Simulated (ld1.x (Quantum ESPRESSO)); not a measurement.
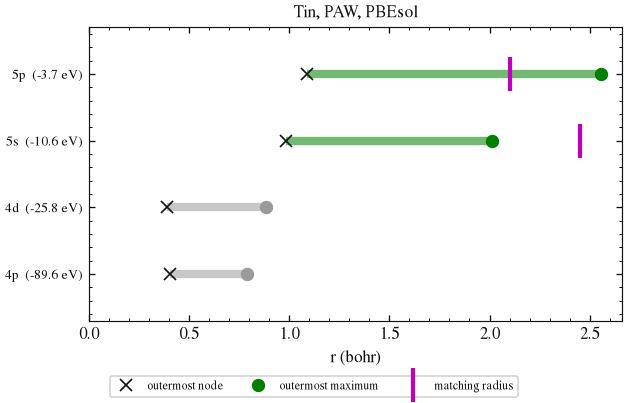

Fig. 1: Outer shells of the all-electron reference atom: each bar runs from the outermost node (or the nucleus) to the outermost maximum of u(r); the tick is the radius chosen for the pseudo-wave. Shells without a tick have no pseudo-wave of their own. Levels, nodes and maxima are from ld1.x, scalar-relativistic.

- Radii against the shells: 5s: 2.45 bohr, outside the maximum; 5p: 2.10 bohr, between node and maximum. No test for ghost states or cutoffs was run on this potential, so its soundness isn't shown.

## Sn: pseudopotential generation (part 1 of 2)

Tin (Sn, Z = 50), core [Kr] 4d10, reference valence 5s2 5p2, valence charge 4. Computed at this level: PAW potential, PBEsol, fully relativistic, made with ld1.x (Quantum ESPRESSO) 7.5.

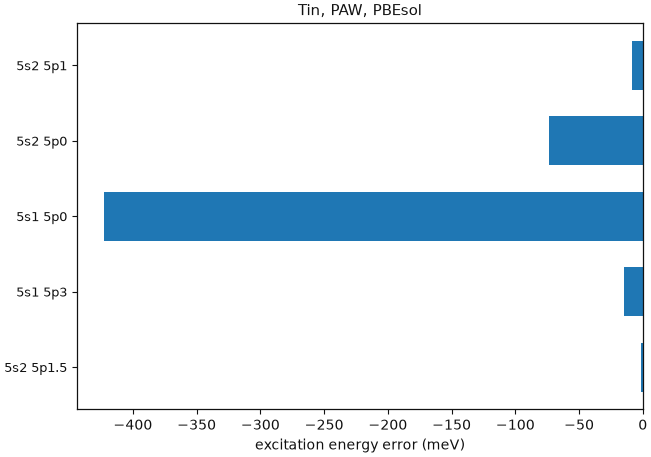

Fig. 2: Errors, all-electron minus pseudo, of the energies of valence configurations relative to the unpolarised reference 5s2 5p2. Not all tests gave a result: test run stopped at test 6 of 7 (negative rho).

- Worst configuration: 5s1 5p0 (charge +3): the error is -423 meV on an all-electron energy of +51.91 eV relative to the reference, or 0.81 %.
- Errors in meV: 5s2 5p1: -8.8; 5s2 5p0: -74; 5s1 5p0: -423; 5s1 5p3: -15; 5s2 5p1.5: -1.4.

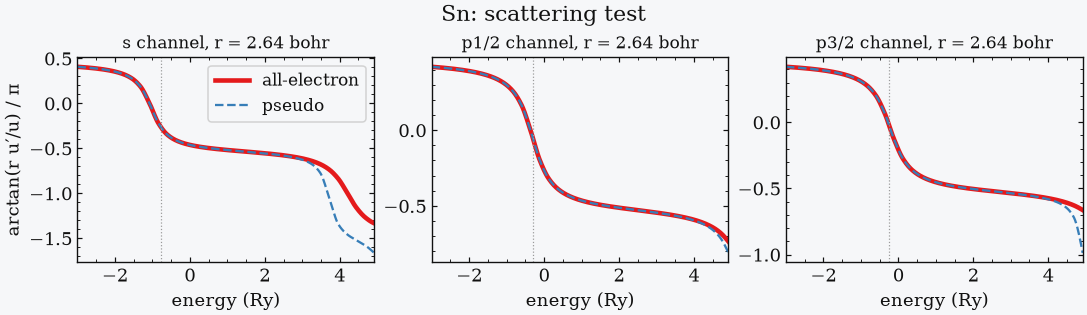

Fig. 3: Unwrapped phase arctan(r u′/u) in units of π against energy, all-electron (solid) and pseudo (dashed); the pseudo phase is matched to the all-electron one at the reference energy. Here u = r R(r). The dotted line marks the reference energy of the channel.

- Poles, where the radial function vanishes at the test radius: s: all-electron at 0.6 Ry, pseudo at 0.6 and 4.3 Ry; p1/2: all-electron at 1.7 Ry, pseudo at 1.7 Ry; p3/2: all-electron at 1.9 Ry, pseudo at 1.9 Ry.
- First channel to depart above its reference energy: the s channel: its phase error passes 0.05 rad 3.8 Ry above its reference energy, against 4.5 Ry for p3/2.
- Range over which the phases agree within 0.05 rad: s: up to about 3.0 Ry; p1/2: up to about 4.5 Ry; p3/2: up to about 4.2 Ry.

These pictures come from the run below.

Input file:
```
 &input
   title='Sn', zed=50., rel=2, dft='PBESOL', iswitch=3,
   config='[Kr] 4d10 5s2 5p2', rel_dist='average',
   nld=3, rlderiv=2.65, eminld=-3.0, emaxld=5.0, deld=0.02
 /
 &inputp
   pseudotype=3, lpaw=.true., tm=.true., lloc=-1, rcloc=2.35,
   nlcc=.true., new_core_ps=.true., rcore=1.70,
   which_augfun='PSQ', rmatch_augfun_nc=.true.,
   file_pseudopw='Sn.UPF', file_wfcaegen='ae.wfc', file_wfcncgen='nc.wfc', file_beta='beta', file_chi='chi', file_wfcusgen='us.wfc'
 /
4
5S  1  0   2.00   0.00  2.05  2.45  0.0
5S  1  0   0.00   0.20  2.05  2.45  0.0
5P  2  1   2.00   0.00  1.65  2.10  0.0
5P  2  1   0.00   1.80  1.65  2.10  0.0
 &test
   configts(1)='5s2 5p2'
 /
```

Input of the test run:
```
 &input
   title='Sn', zed=50., rel=2, dft='PBESOL', iswitch=2,
   config='[Kr] 4d10 5s2 5p2', rel_dist='average'
 /
 &test
   file_pseudo='Sn.UPF', nconf=8,
   configts(1)='5s2 5p2',
   configts(2)='5s2 5p1',
   configts(3)='5s2 5p0',
   configts(4)='5s1 5p0',
   configts(5)='5s1 5p3',
   configts(6)='5s2 5p1.5',
   configts(7)='5s0 5p4',
   configts(8)='5s1 5p2'
 /
```

Launched with:
```bash
ld1.x < Sn.in > Sn.out
```

Output:
```
     Program LD1 v.7.5
     --------------------------- All-electron run ----------------------------

     Sn
     dirac relativistic calculation

     atomic number is 50.00
     dft =PBESOL   lsd =0 sic =0 latt =0  beta=0.20 tr2=1.0E-14
     Exchange-correlation= PBESOL
                           (   1   4  10   8   0   0   0)
     mesh =1243 r(mesh) = 100.78374 a.u. xmin = -7.00 dx = 0.01250
     1 Ry =  13.60569312 eV, c = 137.03599908

     n l j   nl                  e(Ry)          e(Ha)          e(eV)
     Spin orbit split results
     1 0 0.5 1S 1( 2.00)     -2129.9837     -1064.9918    -28979.9040
     2 0 0.5 2S 1( 2.00)      -321.4734      -160.7367     -4373.8682
     2 1 0.5 2P 1( 2.00)      -300.3226      -150.1613     -4086.0969
     2 1 1.5 2P 1( 4.00)      -283.3847      -141.6924     -3855.6453
     3 0 0.5 3S 1( 2.00)       -62.0201       -31.0100      -843.8263
     3 1 0.5 3P 1( 2.00)       -53.4283       -26.7141      -726.9287
     3 1 1.5 3P 1( 4.00)       -50.3356       -25.1678      -684.8501
     4 0 0.5 4S 1( 2.00)        -9.8222        -4.9111      -133.6384
     4 1 0.5 4P 1( 2.00)        -6.9646        -3.4823       -94.7580
     4 1 1.5 4P 1( 4.00)        -6.4062        -3.2031       -87.1614
     3 2 1.5 3D 1( 4.00)       -35.1386       -17.5693      -478.0847
     3 2 2.5 3D 1( 6.00)       -34.4999       -17.2500      -469.3955
     4 2 1.5 4D 1( 4.00)        -1.9402        -0.9701       -26.3984
     4 2 2.5 4D 1( 6.00)        -1.8636        -0.9318       -25.3550
     5 0 0.5 5S 1( 2.00)        -0.7781        -0.3891       -10.5869
     5 1 0.5 5P 1( 0.67)        -0.2955        -0.1478        -4.0210
     5 1 1.5 5P 1( 1.33)        -0.2622        -0.1311        -3.5681
     Averaged results
     1 0     1S 1( 2.00)     -2129.9837     -1064.9918    -28979.9040
     2 0     2S 1( 2.00)      -321.4734      -160.7367     -4373.8682
     2 1     2P 1( 6.00)      -289.0307      -144.5153     -3932.4625
     3 0     3S 1( 2.00)       -62.0201       -31.0100      -843.8263
     3 1     3P 1( 6.00)       -51.3665       -25.6832      -698.8763
     4 0     4S 1( 2.00)        -9.8222        -4.9111      -133.6384
     4 1     4P 1( 6.00)        -6.5924        -3.2962       -89.6936
     3 2     3D 1(10.00)       -34.7554       -17.3777      -472.8711
     4 2     4D 1(10.00)        -1.8942        -0.9471       -25.7723
     5 0     5S 1( 2.00)        -0.7781        -0.3891       -10.5869
     5 1     5P 1( 2.00)        -0.2733        -0.1367        -3.7191

     final scf error:  8.2E-15 reached in  30 iterations

     Etot =  -12352.504411 Ry,   -6176.252205 Ha, -168064.384312 eV

     Ekin =   13006.216303 Ry,    6503.108151 Ha,  176958.587703 eV
     Encl =  -29991.455473 Ry,  -14995.727736 Ha, -408054.539477 eV
     Eh   =    4957.606000 Ry,    2478.803000 Ha,   67451.665860 eV
     Exc  =    -324.871240 Ry,    -162.435620 Ha,   -4420.098398 eV

     normalization and overlap integrals

     s(1S/1S) =  1.000000  <r> =   0.0291  <r2> =    0.0011  r(max) =   0.0188
     s(2S/2S) =  1.000000  <r> =   0.1252  <r2> =    0.0185  r(max) =   0.1068
     s(2P/2P) =  1.000000  <r> =   0.1058  <r2> =    0.0138  r(max) =   0.0821
     s(2P/2P) =  1.000000  <r> =   0.1112  <r2> =    0.0151  r(max) =   0.0863
     s(3S/3S) =  1.000000  <r> =   0.3393  <r2> =    0.1318  r(max) =   0.3090
     s(3P/3P) =  1.000000  <r> =   0.3300  <r2> =    0.1266  r(max) =   0.2939
     s(3P/3P) =  1.000000  <r> =   0.3413  <r2> =    0.1352  r(max) =   0.3051
     s(4S/4S) =  1.000000  <r> =   0.8186  <r2> =    0.7587  r(max) =   0.7412
     s(4P/4P) =  1.000000  <r> =   0.8657  <r2> =    0.8569  r(max) =   0.7695
     s(4P/4P) =  1.000000  <r> =   0.8956  <r2> =    0.9174  r(max) =   0.7989
     s(3D/3D) =  1.000000  <r> =   0.3126  <r2> =    0.1161  r(max) =   0.2498
     s(3D/3D) =  1.000000  <r> =   0.3162  <r2> =    0.1186  r(max) =   0.2530
     s(4D/4D) =  1.000000  <r> =   1.0915  <r2> =    1.4185  r(max) =   0.8829
     s(4D/4D) =  1.000000  <r> =   1.1064  <r2> =    1.4586  r(max) =   0.8940
     s(5S/5S) =  1.000000  <r> =   2.3935  <r2> =    6.5497  r(max) =   2.0147
     s(5P/5P) =  1.000000  <r> =   3.1247  <r2> =   11.4353  r(max) =   2.4917
     s(5P/5P) =  1.000000  <r> =   3.2798  <r2> =   12.6143  r(max) =   2.5869

     ------------------------ End of All-electron run ------------------------

     --------------------- Generating PAW atomic setup --------------------

      Generating local potential from pseudized AE potential:
      Matching radius rcloc =   2.3500

      Local pseudo, rcloc= 2.370 Estimated cut-off energy=     4.39 Ry

      Computing core charge for nlcc:

       r > 1.71 : true rho core
      Core charge pseudized with two Bessel functions
      Integrated core pseudo-charge :  13.72

     Fully relativistic calculation: |psi|^2

     Wfc 5S LC norm =  0.99992820 SC norm =  0.00006946 missing  0.00000234
     Speed at rcutus      0.448 a.u.,  v/c =  0.003267,  (v/c)^2 =  0.00001067

     Wfc 5P LC norm =  0.99995917 SC norm =  0.00004064 missing  0.00000018
     Speed at rcutus      0.698 a.u.,  v/c =  0.005093,  (v/c)^2 =  0.00002594

     Wfc 5P LC norm =  0.99996312 SC norm =  0.00003235 missing  0.00000454
     Speed at rcutus      0.667 a.u.,  v/c =  0.004869,  (v/c)^2 =  0.00002371
      Wfc-us  5S rcutus= 2.430  Estimated cut-off energy=     8.04 Ry
      Wfc-us  5S rcutus= 2.430  Estimated cut-off energy=    10.47 Ry
      Wfc-us  5P rcutus= 2.092  Estimated cut-off energy=    16.51 Ry
      Wfc-us  5P rcutus= 2.092  Estimated cut-off energy=    16.34 Ry
      Wfc-us  5P rcutus= 2.092  Estimated cut-off energy=    19.92 Ry
      Wfc-us  5P rcutus= 2.092  Estimated cut-off energy=    19.43 Ry

     Required augmentation: PSQ   radius:    2.450000

     Q pseudized with Bessel functions
     Expected ecutrho=      97.0343 due to l1=  1   l2=  1

     Estimated PAW energy = -328.930839 Ryd

     The PAW screened D coefficients
     1.72170     1.36562     0.00000     0.00000     0.00000     0.00000
     1.36562     1.09128     0.00000     0.00000     0.00000     0.00000
     0.00000     0.00000     0.25406     0.00000     0.35852     0.00000
     0.00000     0.00000     0.00000     0.21330     0.00000     0.33031
     0.00000     0.00000     0.35852     0.00000     0.50405     0.00000
     0.00000     0.00000     0.00000     0.33031     0.00000     0.50453

     The PAW descreened D coefficients (US)
     0.49519     0.34894     0.00000     0.00000     0.00000     0.00000
     0.34894     0.24766     0.00000     0.00000     0.00000     0.00000
     0.00000     0.00000     0.30604     0.00000     0.37448     0.00000
     0.00000     0.00000     0.00000     0.30295     0.00000     0.40324
     0.00000     0.00000     0.37448     0.00000     0.45192     0.00000
     0.00000     0.00000     0.00000     0.40324     0.00000     0.52920

     ------------------- End of pseudopotential generation -------------------

     --------------------------- All-electron run ----------------------------

     Sn
     dirac relativistic calculation

     atomic number is 50.00
     dft = SLA  PW   PSX  PSC   lsd =0 sic =0 latt =0  beta=0.20 tr2=1.0E-14
     Exchange-correlation=  SLA  PW   PSX  PSC
                           (   1   4  10   8   0   0   0)
     mesh =1243 r(mesh) = 100.78374 a.u. xmin = -7.00 dx = 0.01250
     1 Ry =  13.60569312 eV, c = 137.03599908

     n l j   nl                  e(Ry)          e(Ha)          e(eV)
     Spin orbit split results
     1 0 0.5 1S 1( 2.00)     -2129.9837     -1064.9918    -28979.9040
     2 0 0.5 2S 1( 2.00)      -321.4734      -160.7367     -4373.8682
     2 1 0.5 2P 1( 2.00)      -300.3226      -150.1613     -4086.0969
     2 1 1.5 2P 1( 4.00)      -283.3847      -141.6924     -3855.6453
     3 0 0.5 3S 1( 2.00)       -62.0201       -31.0100      -843.8263
     3 1 0.5 3P 1( 2.00)       -53.4283       -26.7141      -726.9287
     3 1 1.5 3P 1( 4.00)       -50.3356       -25.1678      -684.8501
     4 0 0.5 4S 1( 2.00)        -9.8222        -4.9111      -133.6384
     4 1 0.5 4P 1( 2.00)        -6.9646        -3.4823       -94.7580
     4 1 1.5 4P 1( 4.00)        -6.4062        -3.2031       -87.1614
     3 2 1.5 3D 1( 4.00)       -35.1386       -17.5693      -478.0847
     3 2 2.5 3D 1( 6.00)       -34.4999       -17.2500      -469.3955
     4 2 1.5 4D 1( 4.00)        -1.9402        -0.9701       -26.3984
     4 2 2.5 4D 1( 6.00)        -1.8636        -0.9318       -25.3550
     5 0 0.5 5S 1( 2.00)        -0.7781        -0.3891       -10.5869
     5 1 0.5 5P 1( 0.67)        -0.2955        -0.1478        -4.0210
     5 1 1.5 5P 1( 1.33)        -0.2622        -0.1311        -3.5681
     Averaged results
     1 0     1S 1( 2.00)     -2129.9837     -1064.9918    -28979.9040
     2 0     2S 1( 2.00)      -321.4734      -160.7367     -4373.8682
     2 1     2P 1( 6.00)      -289.0307      -144.5153     -3932.4625
     3 0     3S 1( 2.00)       -62.0201       -31.0100      -843.8263
     3 1     3P 1( 6.00)       -51.3665       -25.6832      -698.8763
     4 0     4S 1( 2.00)        -9.8222        -4.9111      -133.6384
     4 1     4P 1( 6.00)        -6.5924        -3.2962       -89.6936
     3 2     3D 1(10.00)       -34.7554       -17.3777      -472.8711
     4 2     4D 1(10.00)        -1.8942        -0.9471       -25.7723
     5 0     5S 1( 2.00)        -0.7781        -0.3891       -10.5869
     5 1     5P 1( 2.00)        -0.2733        -0.1367        -3.7191

     final scf error:  8.2E-15 reached in  30 iterations

     Etot =  -12352.504411 Ry,   -6176.252205 Ha, -168064.384312 eV

     Ekin =   13006.216303 Ry,    6503.108151 Ha,  176958.587703 eV
     Encl =  -29991.455473 Ry,  -14995.727736 Ha, -408054.539477 eV
     Eh   =    4957.606000 Ry,    2478.803000 Ha,   67451.665860 eV
     Exc  =    -324.871240 Ry,    -162.435620 Ha,   -4420.098398 eV

     normalization and overlap integrals

     s(1S/1S) =  1.000000  <r> =   0.0291  <r2> =    0.0011  r(max) =   0.0188
     s(2S/2S) =  1.000000  <r> =   0.1252  <r2> =    0.0185  r(max) =   0.1068
     s(2P/2P) =  1.000000  <r> =   0.1058  <r2> =    0.0138  r(max) =   0.0821
     s(2P/2P) =  1.000000  <r> =   0.1112  <r2> =    0.0151  r(max) =   0.0863
     s(3S/3S) =  1.000000  <r> =   0.3393  <r2> =    0.1318  r(max) =   0.3090
     s(3P/3P) =  1.000000  <r> =   0.3300  <r2> =    0.1266  r(max) =   0.2939
     s(3P/3P) =  1.000000  <r> =   0.3413  <r2> =    0.1352  r(max) =   0.3051
     s(4S/4S) =  1.000000  <r> =   0.8186  <r2> =    0.7587  r(max) =   0.7412
     s(4P/4P) =  1.000000  <r> =   0.8657  <r2> =    0.8569  r(max) =   0.7695
     s(4P/4P) =  1.000000  <r> =   0.8956  <r2> =    0.9174  r(max) =   0.7989
     s(3D/3D) =  1.000000  <r> =   0.3126  <r2> =    0.1161  r(max) =   0.2498
     s(3D/3D) =  1.000000  <r> =   0.3162  <r2> =    0.1186  r(max) =   0.2530
     s(4D/4D) =  1.000000  <r> =   1.0915  <r2> =    1.4185  r(max) =   0.8829
     s(4D/4D) =  1.000000  <r> =   1.1064  <r2> =    1.4586  r(max) =   0.8940
     s(5S/5S) =  1.000000  <r> =   2.3935  <r2> =    6.5497  r(max) =   2.0147
     s(5P/5P) =  1.000000  <r> =   3.1247  <r2> =   11.4353  r(max) =   2.4917
     s(5P/5P) =  1.000000  <r> =   3.2798  <r2> =   12.6143  r(max) =   2.5869

     ------------------------ End of All-electron run ------------------------

     Computing logarithmic derivative in   2.63596
     Computing logarithmic derivative in   2.63596
     Computing the partial wave expansion
     R is outside the sphere for l=    0 j= 0.50
     R is outside the sphere for l=    0 j= 0.50
     R is outside the sphere for l=    1 j= 0.50
     R is outside the sphere for l=    1 j= 0.50
     R is outside the sphere for l=    1 j= 1.50
     R is outside the sphere for l=    1 j= 1.50

     ---------------------- Testing the pseudopotential ----------------------

     Sn
     dirac relativistic calculation

     atomic number is 50.00   valence charge is  4.00
     dft = SLA  PW   PSX  PSC   lsd =0 sic =0 latt =0  beta=0.20 tr2=1.0E-14
     mesh =1243 r(mesh) = 100.78374 xmin = -7.00 dx = 0.01250

     n l  j  nl             e AE (Ry)       e PS (Ry)    De AE-PS (Ry)
     1 0 0.5 5S   1( 2.00)       -0.77812       -0.77812        0.00000
     2 1 0.5 5P   1( 0.67)       -0.29554       -0.29554       -0.00000
     2 1 1.5 5P   1( 1.33)       -0.26225       -0.26225        0.00000

     eps = 3.0E-16  iter =  3

     Etot =  -12352.504411 Ry,   -6176.252205 Ha, -168064.384312 eV
     Etotps =  -328.930843 Ry,    -164.465421 Ha,   -4475.332102 eV

     Ekin =      17.081736 Ry,       8.540868 Ha,     232.408862 eV
     Encl =     -26.320366 Ry,     -13.160183 Ha,    -358.106818 eV
     Ehrt =       5.179031 Ry,       2.589515 Ha,      70.464300 eV
     Ecxc =    -324.871244 Ry,    -162.435622 Ha,   -4420.098446 eV
     (Ecc =     -21.433169 Ry,     -10.716584 Ha,    -291.613116 eV)

     ---------------------- End of pseudopotential test ----------------------
```

Output of the test run (extracts):
```
     ---------------------- Testing the pseudopotential ----------------------

     Sn
     dirac relativistic calculation

     atomic number is 50.00   valence charge is  4.00
     dft =SLA  PW   PSX  PSC   lsd =0 sic =0 latt =0  beta=0.20 tr2=1.0E-14
     mesh =1243 r(mesh) = 100.78374 xmin = -7.00 dx = 0.01250

     n l  j  nl             e AE (Ry)       e PS (Ry)    De AE-PS (Ry)
     1 0 0.5 5S   1( 2.00)       -0.77812       -0.77812        0.00000
     2 1 0.5 5P   1( 0.67)       -0.29554       -0.29554       -0.00000
     2 1 1.5 5P   1( 1.33)       -0.26225       -0.26225        0.00000

     eps = 3.4E-16  iter =  3

     Etot =  -12352.504411 Ry,   -6176.252205 Ha, -168064.384312 eV
     Etotps =  -328.930843 Ry,    -164.465421 Ha,   -4475.332102 eV

     Ekin =      17.081736 Ry,       8.540868 Ha,     232.408862 eV
     Encl =     -26.320366 Ry,     -13.160183 Ha,    -358.106818 eV
     Ehrt =       5.179031 Ry,       2.589515 Ha,      70.464300 eV
     Ecxc =    -324.871244 Ry,    -162.435622 Ha,   -4420.098446 eV
     (Ecc =     -21.433169 Ry,     -10.716584 Ha,    -291.613116 eV)

     ---------------------- End of pseudopotential test ----------------------

     ---------------------- Testing the pseudopotential ----------------------

     Sn
     dirac relativistic calculation

     atomic number is 50.00   valence charge is  4.00
     dft =SLA  PW   PSX  PSC   lsd =0 sic =0 latt =0  beta=0.20 tr2=1.0E-14
     mesh =1243 r(mesh) = 100.78374 xmin = -7.00 dx = 0.01250

     n l  j  nl             e AE (Ry)       e PS (Ry)    De AE-PS (Ry)
     1 0 0.5 5S   1( 2.00)       -1.31394       -1.31724        0.00329
     2 1 0.5 5P   1( 0.33)       -0.78531       -0.78728        0.00197
     2 1 1.5 5P   1( 0.67)       -0.74253       -0.74430        0.00177

     eps = 7.1E-15  iter =  7

     Etot =  -12351.996458 Ry,   -6175.998229 Ha, -168057.473266 eV
     Etotps =  -328.422246 Ry,    -164.211123 Ha,   -4468.412298 eV
     dEtot_ae =       0.507953 Ry
     dEtot_ps =       0.508596 Ry,   Delta E=      -0.000644 Ry

     Ekin =      16.109860 Ry,       8.054930 Ha,     219.185816 eV
     Encl =     -23.369472 Ry,     -11.684736 Ha,    -317.957860 eV
     Ehrt =       3.263923 Ry,       1.631962 Ha,      44.407935 eV
     Ecxc =    -324.426558 Ry,    -162.213279 Ha,   -4414.048189 eV
     (Ecc =     -21.433169 Ry,     -10.716584 Ha,    -291.613116 eV)

     ---------------------- End of pseudopotential test ----------------------

     ---------------------- Testing the pseudopotential ----------------------

     Sn
     dirac relativistic calculation

     atomic number is 50.00   valence charge is  4.00
     dft =SLA  PW   PSX  PSC   lsd =0 sic =0 latt =0  beta=0.20 tr2=1.0E-14
     mesh =1243 r(mesh) = 100.78374 xmin = -7.00 dx = 0.01250

     n l  j  nl             e AE (Ry)       e PS (Ry)    De AE-PS (Ry)
     1 0 0.5 5S   1( 2.00)       -1.92229       -1.93550        0.01321  !
     2 1 0.5 5P   1( 0.00)       -1.34410       -1.35343        0.00932  !
     2 1 1.5 5P   1( 0.00)       -1.29105       -1.29975        0.00871  !

     eps = 7.7E-15  iter =  9

     Etot =  -12350.968227 Ry,   -6175.484114 Ha, -168043.483470 eV
     Etotps =  -327.389245 Ry,    -163.694623 Ha,   -4454.357600 eV
     dEtot_ae =       1.536184 Ry
     dEtot_ps =       1.541598 Ry,   Delta E=      -0.005414 Ry

     Ekin =      13.884354 Ry,       6.942177 Ha,     188.906264 eV
     Encl =     -19.045395 Ry,      -9.522698 Ha,    -259.125802 eV
     Ehrt =       1.637080 Ry,       0.818540 Ha,      22.273609 eV
     Ecxc =    -323.865284 Ry,    -161.932642 Ha,   -4406.411671 eV
     (Ecc =     -21.433169 Ry,     -10.716584 Ha,    -291.613116 eV)
```

(Continued in part 2.) Outcome of the run: generated.

Cost: the run behind this took 2.3 s (wall time) on one thread (processor not recorded).
